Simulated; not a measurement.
**CH₆AlN: geometry relaxation (part 1 of 2)**

CH₆AlN, computed with RKS PBE0/def2-SVP.

The input holds or restrains some coordinates. It belongs to a series of runs on one base structure; here: pulled along the bonds that form and break, towards end A. Figures and captions count atoms from 1; the log counts them from 0 in places.

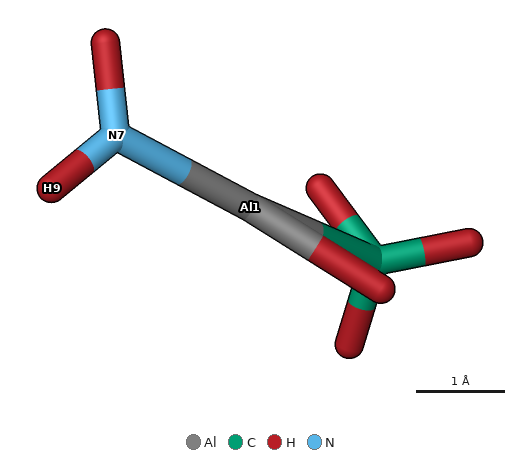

**Figure 1.** The structure as given in the input (stick view, seen at a tilt; atoms are numbered from 1 in the order of the input). Sticks mark near contacts. Bond lengths as drawn: Al–C 2.17 Å, Al–H 1.76 Å, Al–N 1.92 Å, C–H 1.11 Å and H–N 1.06 Å.

**Input**
```yaml
crystal:
  periodic: [false, false, false]
  atoms:
    - { symbol: Al, position_ang: [0.0, 0.0, 0.0] }
    - { symbol: C, position_ang: [1.4047, 0.0, 1.654] }
    - { symbol: H, position_ang: [0.4051, -0.3092, 2.0245] }
    - { symbol: H, position_ang: [2.1723, -0.7111, 2.0245] }
    - { symbol: H, position_ang: [1.6368, 1.0203, 2.0245] }
    - { symbol: H, position_ang: [1.7519, 0.0, 0.1685] }
    - { symbol: "N", position_ang: [-1.6627, 0.0, -0.96] }
    - { symbol: H, position_ang: [-2.3316, -0.8164, -0.8614] }
    - { symbol: H, position_ang: [-1.9118, 0.8164, -1.5886] }
basis:
  gaussian: { orbitals: def2-SVP }
hamiltonian:
  xc: pbe0
relax:
  f_tol: 0.15
  max_steps: 25
  restrain:
    - { distance: [1, 5], at: 2.31, k: 30.0 }
    - { distance: [0, 1], at: 1.97, k: 30.0 }
    - { distance: [0, 5], at: 1.56, k: 30.0 }
output:
  orbitals: {}
```

Launched with:
```bash
dft run input.yaml --threads 1 --pin off --max-ram 2048MiB --backend cpu --events-out ev --progress --plain --runs-dir out
```

**Log**
```
The last accepted step is kept in [file] (removed where the run ends without a failure and the disk answers)
Engine: dft, aarch64-unknown-linux-gnu
Functional definition: PBE0
  parameter a = 0.25
  parameter kappa = 0.804
  parameter beta = 0.06672455060314922
  exchange = (1 - a)*pbe_x(kappa = kappa, mu = beta*pi^2/3) + a*exact_x
  correlation = pbe_c(beta = beta)
823 factors; integrals over basis functions are off by at most 3.3e-4 eV
mean field evaluation 1: about -9196.2564 eV, gradient 6.8e1 eV
mean field evaluation 2: about -9164.9178 eV, gradient 1.1e2 eV
mean field evaluation 4: about -9206.5920 eV, gradient 1.2e1 eV
mean field evaluation 8: about -9207.0046 eV, gradient 2.6e-1 eV
mean field evaluation 16: about -9207.0049 eV, gradient 3.3e-5 eV
mean field -9207.00493283 eV, -338.3511905496 hartree, gradient 3.3e-5 eV, S^2 0.000000; 0 other end points of the search recorded, 0 dependent functions left out
the calculation of the forces begins
reference -9207.00496364 eV, -338.3511916815 hartree; 16, 16 occupied and 60, 60 virtual orbitals, 823 factors
relax step   1: F+E_penalty+E_count = -9207.00493283 eV  Δ(F+E_penalty+E_count) = +0.000e0 eV  max|allowed force component| = 3.576e0 eV/Å  E_restraint = 10.43067699 eV  max|allowed force component, restraints' pulls added| = 2.096e1 eV/Å  Δτ_max = 0.0000 Å  (28 SCF iters, accepted)
  distance C 1 - H 5 = 1.5255 Å
  distance Al 0 - C 1 = 2.1700 Å
  distance Al 0 - H 5 = 1.7600 Å
these checks for a lower state are left out or cut short: starts, cluster_reference, orbital_swaps, neighbouring_geometries, increment
823 factors; integrals over basis functions are off by at most 3.8e-4 eV
mean field -9207.05835396 eV, -338.3531537396 hartree, gradient 2.0e-5 eV, S^2 0.000000; 0 other end points of the search recorded, 0 dependent functions left out
the calculation of the forces begins
reference -9207.05838486 eV, -338.3531548752 hartree; 16, 16 occupied and 60, 60 virtual orbitals, 823 factors
relax step   2: F+E_penalty+E_count = -9207.05835396 eV  Δ(F+E_penalty+E_count) = -5.342e-2 eV  max|allowed force component| = 2.296e0 eV/Å  E_restraint = 4.40409805 eV  max|allowed force component, restraints' pulls added| = 1.660e1 eV/Å  Δτ_max = 0.1948 Å  (42 SCF iters, accepted)
  distance C 1 - H 5 = 1.8202 Å
  distance Al 0 - C 1 = 2.1738 Å
  distance Al 0 - H 5 = 1.6705 Å
these checks for a lower state are left out or cut short: starts, cluster_reference, orbital_swaps, neighbouring_geometries, increment
823 factors; integrals over basis functions are off by at most 6.1e-4 eV
mean field evaluation 32: about -9208.1959 eV, gradient 9.3e-4 eV
mean field -9208.19585160 eV, -338.3949560068 hartree, gradient 7.7e-6 eV, S^2 0.000000; 0 other end points of the search recorded, 0 dependent functions left out
the calculation of the forces begins
reference -9208.19588032 eV, -338.3949570626 hartree; 16, 16 occupied and 60, 60 virtual orbitals, 823 factors
relax step   3: F+E_penalty+E_count = -9208.19585160 eV  Δ(F+E_penalty+E_count) = -1.137e0 eV  max|allowed force component| = 3.695e0 eV/Å  E_restraint = 0.98889061 eV  max|allowed force component, restraints' pulls added| = 8.956e0 eV/Å  Δτ_max = 0.1950 Å  (35 SCF iters, accepted)
  distance C 1 - H 5 = 2.1041 Å
  distance Al 0 - C 1 = 2.1201 Å
  distance Al 0 - H 5 = 1.5916 Å
these checks for a lower state are left out or cut short: starts, cluster_reference, orbital_swaps, neighbouring_geometries, increment
823 factors; integrals over basis functions are off by at most 6.4e-4 eV
mean field -9209.52747598 eV, -338.4438923005 hartree, gradient 2.4e-5 eV, S^2 0.000000; 0 other end points of the search recorded, 0 dependent functions left out
the calculation of the forces begins
reference -9209.52750518 eV, -338.4438933733 hartree; 16, 16 occupied and 60, 60 virtual orbitals, 823 factors
relax step   4: F+E_penalty+E_count = -9209.52747598 eV  Δ(F+E_penalty+E_count) = -1.332e0 eV  max|allowed force component| = 2.973e0 eV/Å  E_restraint = 0.10731276 eV  max|allowed force component, restraints' pulls added| = 4.251e0 eV/Å  Δτ_max = 0.1900 Å  (29 SCF iters, accepted)
  distance C 1 - H 5 = 2.2951 Å
  distance Al 0 - C 1 = 2.0485 Å
  distance Al 0 - H 5 = 1.5877 Å
these checks for a lower state are left out or cut short: starts, cluster_reference, orbital_swaps, neighbouring_geometries, increment
823 factors; integrals over basis functions are off by at most 6.4e-4 eV
mean field -9210.99535981 eV, -338.4978360362 hartree, gradient 1.0e-5 eV, S^2 0.000000; 0 other end points of the search recorded, 0 dependent functions left out
the calculation of the forces begins
reference -9210.99538848 eV, -338.4978370897 hartree; 16, 16 occupied and 60, 60 virtual orbitals, 823 factors
relax step   5: F+E_penalty+E_count = -9210.99535981 eV  Δ(F+E_penalty+E_count) = -1.468e0 eV  max|allowed force component| = 1.807e0 eV/Å  E_restraint = 0.19106496 eV  max|allowed force component, restraints' pulls added| = 3.090e0 eV/Å  Δτ_max = 0.1948 Å  (28 SCF iters, accepted)
  distance C 1 - H 5 = 2.4212 Å
  distance Al 0 - C 1 = 1.9843 Å
  distance Al 0 - H 5 = 1.5726 Å
these checks for a lower state are left out or cut short: starts, cluster_reference, orbital_swaps, neighbouring_geometries, increment
823 factors; integrals over basis functions are off by at most 6.5e-4 eV
mean field -9211.53433950 eV, -338.5176431742 hartree, gradient 1.6e-5 eV, S^2 0.000000; 0 other end points of the search recorded, 0 dependent functions left out
the calculation of the forces begins
reference -9211.53436772 eV, -338.5176442115 hartree; 16, 16 occupied and 60, 60 virtual orbitals, 823 factors
relax step   6: F+E_penalty+E_count = -9211.53433950 eV  Δ(F+E_penalty+E_count) = -5.390e-1 eV  max|allowed force component| = 2.321e0 eV/Å  E_restraint = 0.21740288 eV  max|allowed force component, restraints' pulls added| = 2.024e0 eV/Å  Δτ_max = 0.1940 Å  (27 SCF iters, accepted)
  distance C 1 - H 5 = 2.4300 Å
  distance Al 0 - C 1 = 1.9667 Å
  distance Al 0 - H 5 = 1.5507 Å
these checks for a lower state are left out or cut short: starts, cluster_reference, orbital_swaps, neighbouring_geometries, increment
823 factors; integrals over basis functions are off by at most 6.5e-4 eV
mean field -9211.69866606 eV, -338.5236820640 hartree, gradient 2.2e-5 eV, S^2 0.000000; 0 other end points of the search recorded, 0 dependent functions left out
the calculation of the forces begins
reference -9211.69869414 eV, -338.5236830962 hartree; 16, 16 occupied and 60, 60 virtual orbitals, 823 factors
relax step   7: F+E_penalty+E_count = -9211.69866606 eV  Δ(F+E_penalty+E_count) = -1.643e-1 eV  max|allowed force component| = 1.679e0 eV/Å  E_restraint = 0.18231447 eV  max|allowed force component, restraints' pulls added| = 1.476e0 eV/Å  Δτ_max = 0.1949 Å  (26 SCF iters, accepted)
  distance C 1 - H 5 = 2.4178 Å
  distance Al 0 - C 1 = 1.9507 Å
  distance Al 0 - H 5 = 1.5471 Å
these checks for a lower state are left out or cut short: starts, cluster_reference, orbital_swaps, neighbouring_geometries, increment
823 factors; integrals over basis functions are off by at most 6.4e-4 eV
mean field evaluation 64: about -9211.7633 eV, gradient 2.2e-1 eV
mean field -9211.76365599 eV, -338.5260704000 hartree, gradient 1.8e-5 eV, S^2 0.000000; 0 other end points of the search recorded, 0 dependent functions left out
the calculation of the forces begins
reference -9211.76368416 eV, -338.5260714353 hartree; 16, 16 occupied and 60, 60 virtual orbitals, 823 factors
relax step   8: F+E_penalty+E_count = -9211.76365599 eV  Δ(F+E_penalty+E_count) = -6.499e-2 eV  max|allowed force component| = 1.651e0 eV/Å  E_restraint = 0.12459629 eV  max|allowed force component, restraints' pulls added| = 7.102e-1 eV/Å  Δτ_max = 0.1997 Å  (24 SCF iters, accepted)
  distance C 1 - H 5 = 2.3974 Å
  distance Al 0 - C 1 = 1.9469 Å
  distance Al 0 - H 5 = 1.5484 Å
these checks for a lower state are left out or cut short: starts, cluster_reference, orbital_swaps, neighbouring_geometries, increment
823 factors; integrals over basis functions are off by at most 6.3e-4 eV
mean field -9211.74148718 eV, -338.5252557113 hartree, gradient 8.8e-6 eV, S^2 0.000000; 0 other end points of the search recorded, 0 dependent functions left out
the calculation of the forces begins
reference -9211.74151561 eV, -338.5252567562 hartree; 16, 16 occupied and 60, 60 virtual orbitals, 823 factors
relax step   9: F+E_penalty+E_count = -9211.74148718 eV  Δ(F+E_penalty+E_count) = +2.217e-2 eV  max|allowed force component| = 1.658e0 eV/Å  E_restraint = 0.06360895 eV  max|allowed force component, restraints' pulls added| = 8.228e-2 eV/Å  Δτ_max = 0.1706 Å  (25 SCF iters, accepted)
  distance C 1 - H 5 = 2.3687 Å
  distance Al 0 - C 1 = 1.9426 Å
  distance Al 0 - H 5 = 1.5536 Å
```

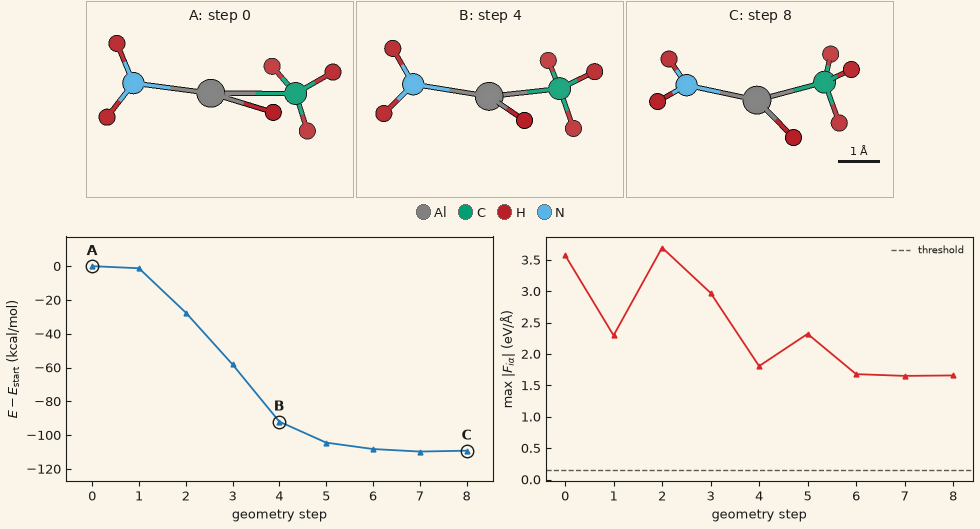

**Figure 2.** Frames of the restrained relaxation (ball-and-stick view, seen at a tilt) above the curves, on which the letters mark them (the first geometry is step 0 here and step 1 in the log).

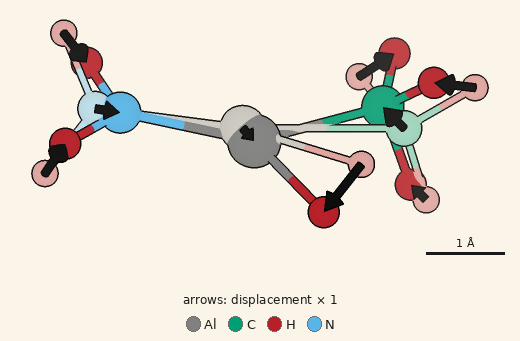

**Figure 3.** Start (faint) and end (solid) with the displacements as black arrows, at true length (ball-and-stick view, seen at a tilt). The two geometries are laid on each other by the best rigid fit. Over 8 geometry steps the energy falls by 109.2 kcal/mol. The largest force component goes from 3.6 to 1.7 eV/Å. The largest move after the best rigid fit is that of H6, 0.81 Å. Largest moves by element: H 0.81 Å, C 0.46 Å, N 0.33 Å, Al 0.23 Å. Among the contacts that change: Al1–C2 2.170 → 1.943 Å, Al1–H6 1.760 → 1.554 Å, Al1–N7 1.920 → 1.766 Å, N7–H8 1.060 → 1.015 Å. Among the angles that change: Al1–C2–H3 70.8° → 128.2°, C2–Al1–H6 44.2° → 84.5°, Al1–C2–H4 134.6° → 102.8°. (Atoms are counted from 1 in the order of the input.)

The PBE0/def2-SVP relaxation behind this (9 atoms in its input) took 25 s of wall time on one thread of Arm Neoverse V1, with a peak memory of 0.16 GiB. The host was shared, and the program was a development build.
